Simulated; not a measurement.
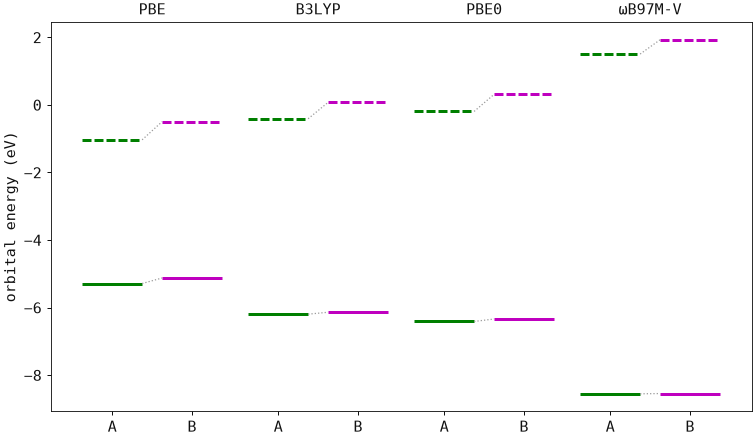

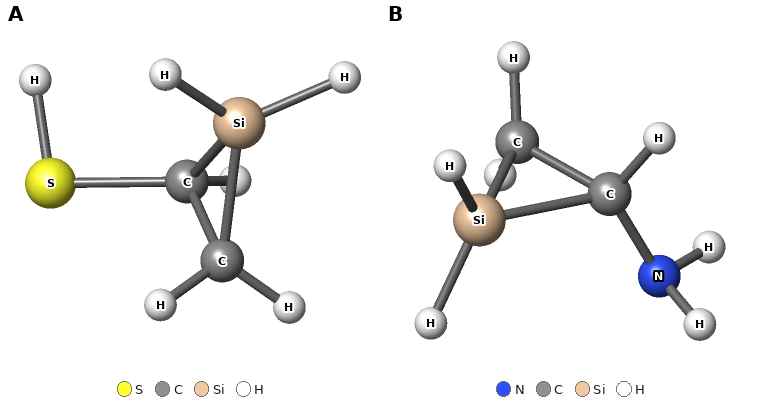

One change: A, C₂H₆SSi (SMILES S[C@@H]1C[SiH2]1), becomes B, C₂H₇NSi (SMILES N[C@H]1C[SiH2]1). SH on C is replaced by NH₂. HOMO (solid) and LUMO (dashed) computed in def2-TZVPP at PBE0-D4/def2-TZVP geometries, both minima by their frequencies, gas phase. Empty levels above zero depend strongly on the basis.

### What does the change do to HOMO and LUMO?

PBE: the HOMO rises by 0.16 eV, the LUMO rises by 0.54 eV, and the separation goes from 4.25 to 4.63 eV. B3LYP: the HOMO rises by 0.06 eV, the LUMO rises by 0.48 eV, and the separation goes from 5.78 to 6.21 eV. PBE0: the HOMO rises by 0.07 eV, the LUMO rises by 0.50 eV, and the separation goes from 6.22 to 6.65 eV. ωB97M-V: the HOMO hardly moves, the LUMO rises by 0.42 eV, and the separation goes from 10.06 to 10.47 eV.

### Do the functionals agree on the effect?

They agree on the direction for both levels; the HOMO shift lies between 0.01 and 0.16 eV and the LUMO shift between 0.42 and 0.54 eV, while the separations themselves differ by up to 5.8 eV between functionals.
